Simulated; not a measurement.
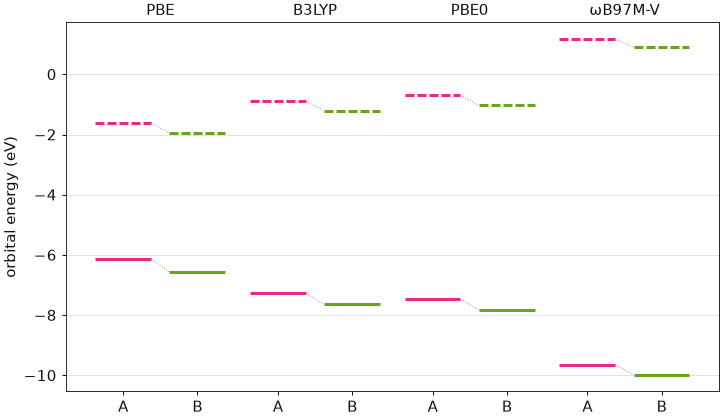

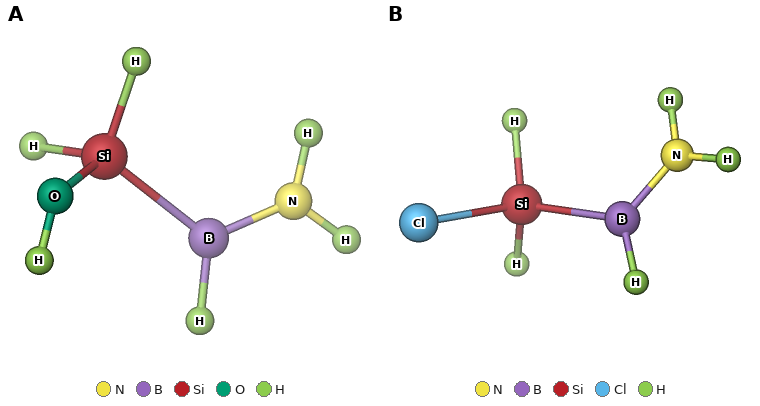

One change: A, BSiNH₆O (SMILES NB[SiH2]O), becomes B, BSiNH₅Cl (SMILES NB[SiH2]Cl). OH on Si is replaced by Cl. HOMO (solid) and LUMO (dashed) computed in def2-TZVPP at PBE0-D4/def2-TZVP geometries, both minima by their frequencies, gas phase. Empty levels above zero depend strongly on the basis.

Q: What does the change do to HOMO and LUMO?

A: PBE: the HOMO falls by 0.44 eV, the LUMO falls by 0.33 eV, and the separation goes from 4.52 to 4.63 eV. B3LYP: the HOMO falls by 0.36 eV, the LUMO falls by 0.31 eV, and the separation goes from 6.38 to 6.43 eV. PBE0: the HOMO falls by 0.38 eV, the LUMO falls by 0.33 eV, and the separation goes from 6.76 to 6.80 eV. ωB97M-V: the HOMO falls by 0.34 eV, the LUMO falls by 0.27 eV, and the separation goes from 10.82 to 10.88 eV.

Q: Do the functionals agree on the effect?

A: They agree on the direction for both levels; the HOMO shift lies between −0.44 and −0.34 eV and the LUMO shift between −0.33 and −0.27 eV, while the separations themselves differ by up to 6.3 eV between functionals.

Known limits of this run: one conformer of each flexible molecule.
